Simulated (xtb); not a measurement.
Geometry relaxation, with input and output: C2HCl3Si (part 1 of 3)

- system: C2HCl3Si
- method: GFN2-xTB (xtb 6.7.1)

The geometry: force field.

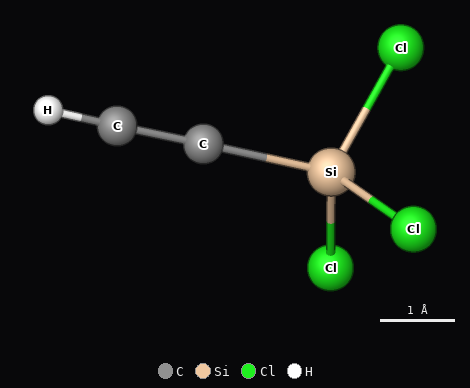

Fig. 1: The input geometry (ball-and-stick view, seen at a tilt).

Input (mol.xyz)
```
7
start
C      1.43160000    -1.47130000     0.66200000
C      0.58070000    -0.61370000     0.27400000
Si    -0.68250000     0.65110000    -0.31910000
Cl    -2.25910000    -0.21360000    -1.05650000
Cl     0.11280000     1.82720000    -1.79740000
Cl    -1.24110000     1.90050000     1.20390000
H      2.11880000    -2.14820000     0.98740000
```

File xcontrol
```
$chrg 0
$spin 0
$end
```

Run on 1 thread of Intel Xeon (Granite Rapids), 64 GiB of memory available, shared host.

Run as:
```bash
xtb mol.xyz -I xcontrol --json --ohess -P 1 > run.log 2> xtb.err
```

What the program printed
```
* xtb version 6.7.1
   ID    Z sym.   atoms
    1    6 C      1, 2
    2   14 Si     3
    3   17 Cl     4-6
    4    1 H      7

           -------------------------------------------------
          |                Calculation Setup                |
           -------------------------------------------------

          program call               : xtb mol.xyz -I xcontrol --json --ohess -P 1
          coordinate file            : mol.xyz
          omp threads                :                     1

           -------------------------------------------------
          |                 G F N 2 - x T B                 |
           -------------------------------------------------

      * Hamiltonian:
        H0-scaling (s, p, d)           1.850000    2.230000    2.230000
        zeta-weighting                 0.500000
      * Dispersion:
        s8                             2.700000
        a1                             0.520000
        a2                             5.000000
        s9                             5.000000
      * Repulsion:
        kExp                           1.500000    1.000000
        rExp                           1.000000
      * Coulomb:
        alpha                          2.000000
        third order                    shell-resolved
        anisotropic                    true
        a3                             3.000000
        a5                             4.000000
        cn-shift                       1.200000
        cn-exp                         4.000000
        max-rad                        5.000000

          ...................................................
          :                      SETUP                      :
          :.................................................:
          :  # basis functions                  49          :
          :  # atomic orbitals                  45          :
          :  # shells                           17          :
          :  # electrons                        34          :
          :  max. iterations                   250          :
          :  Hamiltonian                  GFN2-xTB          :
          :  restarted?                      false          :
          :  GBSA solvation                  false          :
          :  PC potential                    false          :
          :  electronic temp.          300.0000000     K    :
          :  accuracy                    1.0000000          :
          :  -> integral cutoff          0.2500000E+02      :
          :  -> integral neglect         0.1000000E-07      :
          :  -> SCF convergence          0.1000000E-05 Eh   :
          :  -> wf. convergence          0.1000000E-03 e    :
          :  Broyden damping             0.4000000          :
          :  net charge                          0          :
          :  unpaired electrons                  0          :
          ...................................................

 iter      E             dE          RMSdq      gap      omega  full diag
   1    -20.2467042 -0.202467E+02  0.886E+00    5.55       0.0  T
   2    -20.3138358 -0.671316E-01  0.501E+00    4.87       1.0  T
   3    -20.2830645  0.307713E-01  0.302E+00    5.12       1.0  T
   4    -20.3153085 -0.322440E-01  0.189E+00    4.88       1.0  T
   5    -20.3415990 -0.262905E-01  0.735E-01    4.86       1.0  T
   6    -20.3435177 -0.191876E-02  0.391E-01    4.94       1.0  T
   7    -20.3435083  0.947874E-05  0.275E-01    4.91       1.0  T
   8    -20.3437772 -0.268946E-03  0.924E-02    4.93       1.0  T
   9    -20.3437003  0.769091E-04  0.134E-01    4.91       1.0  T
  10    -20.3437890 -0.887584E-04  0.790E-02    4.92       1.0  T
  11    -20.3438200 -0.309674E-04  0.218E-02    4.93       1.7  T
  12    -20.3438215 -0.148003E-05  0.792E-03    4.93       4.8  T
  13    -20.3438215 -0.108285E-07  0.780E-03    4.93       4.8  T
  14    -20.3438218 -0.247524E-06  0.299E-03    4.93      12.6  T
  15    -20.3438218 -0.472354E-07  0.973E-04    4.93      38.8  T
  16    -20.3438218 -0.237514E-08  0.716E-04    4.93      52.8  T

   *** convergence criteria satisfied after 16 iterations ***

         #    Occupation            Energy/Eh            Energy/eV
      -------------------------------------------------------------
         1        2.0000           -1.0872106             -29.5845
       ...           ...                  ...                  ...
        11        2.0000           -0.4587612             -12.4835
        12        2.0000           -0.4487898             -12.2122
        13        2.0000           -0.4483921             -12.2014
        14        2.0000           -0.4470207             -12.1641
        15        2.0000           -0.4442272             -12.0880
        16        2.0000           -0.4426639             -12.0455
        17        2.0000           -0.4397753             -11.9669 (HOMO)
        18                         -0.2587232              -7.0402 (LUMO)
        19                         -0.2559053              -6.9635
        20                         -0.1717498              -4.6735
        21                         -0.1494174              -4.0659
        22                         -0.1441387              -3.9222
       ...                                ...                  ...
        45                          1.0400113              28.3001
      -------------------------------------------------------------
                  HL-Gap            0.1810521 Eh            4.9267 eV
             Fermi-level           -0.3492492 Eh           -9.5036 eV

 SCC (total)                   0 d,  0 h,  0 min,  0.008 sec
 SCC setup                      ...        0 min,  0.000 sec (  0.816%)
 Dispersion                     ...        0 min,  0.000 sec (  0.339%)
 classical contributions        ...        0 min,  0.000 sec (  0.126%)
 integral evaluation            ...        0 min,  0.001 sec ( 16.460%)
 iterations                     ...        0 min,  0.004 sec ( 56.003%)
 molecular gradient             ...        0 min,  0.002 sec ( 25.526%)
 printout                       ...        0 min,  0.000 sec (  0.638%)

         :::::::::::::::::::::::::::::::::::::::::::::::::::::
         ::                     SUMMARY                     ::
         :::::::::::::::::::::::::::::::::::::::::::::::::::::
         :: total energy             -20.205831530076 Eh    ::
         :: gradient norm              0.181291909947 Eh/a0 ::
         :: HOMO-LUMO gap              4.926679172619 eV    ::
         ::.................................................::
         :: SCC energy               -20.343809529398 Eh    ::
         :: -> isotropic ES            0.031761555145 Eh    ::
         :: -> anisotropic ES         -0.004596015382 Eh    ::
         :: -> anisotropic XC          0.008095288347 Eh    ::
         :: -> dispersion             -0.007734118315 Eh    ::
         :: repulsion energy           0.137977999322 Eh    ::
         :: add. restraining           0.000000000000 Eh    ::
         :: total charge               0.000000000000 e     ::
         :::::::::::::::::::::::::::::::::::::::::::::::::::::

      -----------------------------------------------------------
     |                   =====================                   |
     |                        A N C O P T                        |
     |                   =====================                   |
     |               Approximate Normal Coordinate               |
     |                Rational Function Optimizer                |
      -----------------------------------------------------------
      -----------------------------------------------------------
     |                   =====================                   |
     |                        A N C O P T                        |
     |                   =====================                   |
     |               Approximate Normal Coordinate               |
     |                Rational Function Optimizer                |
      -----------------------------------------------------------

          ...................................................
          :                      SETUP                      :
          :.................................................:
          :   optimization level            normal          :
          :   max. optcycles                   200          :
          :   ANC micro-cycles                  20          :
          :   degrees of freedom                15          :
          :.................................................:
          :   RF solver                   davidson          :
          :   write xtbopt.log                true          :
          :   linear?                        false          :
          :   energy convergence         0.5000000E-05 Eh   :
          :   grad. convergence          0.1000000E-02 Eh/α :
          :   maxmium RF displ.          1.0000000          :
          :   Hlow (freq-cutoff)         0.1000000E-01      :
          :   Hmax (freq-cutoff)         5.0000000          :
          :   S6 in model hess.         20.0000000          :
          ...................................................

generating ANC from exact Hessian ...
Using Lindh-Hessian (1995)
 Shifting diagonal of input Hessian by    1.0430803958528731E-002
 Lowest  eigenvalues of input Hessian
    0.000000    0.010000    0.010129    0.000000    0.000000    0.000000
    0.000000    0.000000    0.013568    0.014498    0.015190    0.017463
    0.023788    0.076962    0.151968    0.367526    0.374396    0.511033
 Highest eigenvalues
    0.367526    0.374396    0.511033    0.553314    0.842124    2.157485

........................................................................
.............................. CYCLE    1 ..............................
........................................................................

 iter      E             dE          RMSdq      gap      omega  full diag
   1    -20.3438218 -0.203438E+02  0.950E-04    4.93       0.0  T
   2    -20.3438218 -0.174254E-08  0.526E-04    4.93      71.8  T
   3    -20.3438218 -0.336675E-08  0.253E-04    4.93     149.5  T
     SCC iter.                  ...        0 min,  0.001 sec
     gradient                   ...        0 min,  0.002 sec
 * total energy  :   -20.2058315 Eh     change       -0.2577075E-08 Eh
   gradient norm :     0.1812908 Eh/α   predicted     0.0000000E+00 (-100.00%)
   displ. norm   :     0.2490393 α      lambda       -0.2171361E-01
   maximum displ.:     0.1685180 α      in ANC's #6, #5, #15, ...

........................................................................
.............................. CYCLE    2 ..............................
........................................................................

 iter      E             dE          RMSdq      gap      omega  full diag
   1    -20.3894968 -0.203895E+02  0.772E-01    5.36       0.0  T
   2    -20.3895929 -0.960765E-04  0.508E-01    5.37       1.0  T
   3    -20.3892796  0.313345E-03  0.305E-01    5.40       1.0  T
   4    -20.3894606 -0.181013E-03  0.214E-01    5.40       1.0  T
   5    -20.3896592 -0.198624E-03  0.801E-02    5.40       1.0  T
   6    -20.3896821 -0.229209E-04  0.607E-02    5.40       1.0  T
   7    -20.3896934 -0.112422E-04  0.400E-02    5.40       1.0  T
   8    -20.3896973 -0.390275E-05  0.276E-02    5.40       1.4  T
   9    -20.3897016 -0.428646E-05  0.571E-03    5.40       6.6  T
  10    -20.3897016 -0.836049E-07  0.345E-03    5.40      11.0  T
  11    -20.3897017 -0.254286E-07  0.107E-03    5.40      35.2  T
  12    -20.3897017 -0.173208E-08  0.285E-04    5.40     132.5  T
  13    -20.3897017 -0.107800E-09  0.171E-04    5.40     220.9  T
     SCC iter.                  ...        0 min,  0.003 sec
     gradient                   ...        0 min,  0.002 sec
 * total energy  :   -20.2172994 Eh     change       -0.1146783E-01 Eh
   gradient norm :     0.0235368 Eh/α   predicted    -0.1153015E-01 (   0.54%)
   displ. norm   :     0.1980247 α      lambda       -0.1260317E-02
   maximum displ.:     0.1736980 α      in ANC's #6, #5, #3, ...

........................................................................
.............................. CYCLE    3 ..............................
........................................................................

 iter      E             dE          RMSdq      gap      omega  full diag
   1    -20.3859437 -0.203859E+02  0.406E-01    5.48       0.0  T
   2    -20.3859689 -0.251603E-04  0.245E-01    5.52       1.0  T
   3    -20.3859742 -0.532204E-05  0.922E-02    5.54       1.0  T
   4    -20.3859525  0.217163E-04  0.774E-02    5.53       1.0  T
   5    -20.3859844 -0.319617E-04  0.317E-02    5.53       1.2  T
   6    -20.3859845 -0.456718E-07  0.259E-02    5.53       1.5  T
   7    -20.3859866 -0.213289E-05  0.178E-02    5.53       2.1  T
   8    -20.3859875 -0.869391E-06  0.852E-03    5.53       4.4  T
   9    -20.3859878 -0.267915E-06  0.478E-03    5.53       7.9  T
  10    -20.3859879 -0.972801E-07  0.314E-03    5.53      12.0  T
  11    -20.3859879 -0.372698E-07  0.966E-04    5.53      39.1  T
  12    -20.3859879 -0.182802E-08  0.188E-04    5.53     200.5  T
     SCC iter.                  ...        0 min,  0.003 sec
     gradient                   ...        0 min,  0.002 sec
 * total energy  :   -20.2178082 Eh     change       -0.5088288E-03 Eh
   gradient norm :     0.0058602 Eh/α   predicted    -0.6548695E-03 (  28.70%)
   displ. norm   :     0.0655836 α      lambda       -0.2134380E-03
   maximum displ.:     0.0474688 α      in ANC's #6, #5, #9, ...
```

The xtb run behind this (7 atoms in its input) took 0.3 s (wall time) on one thread of Intel Xeon 6975P-C (Granite Rapids). The machine was shared with other jobs, which can slow a run.
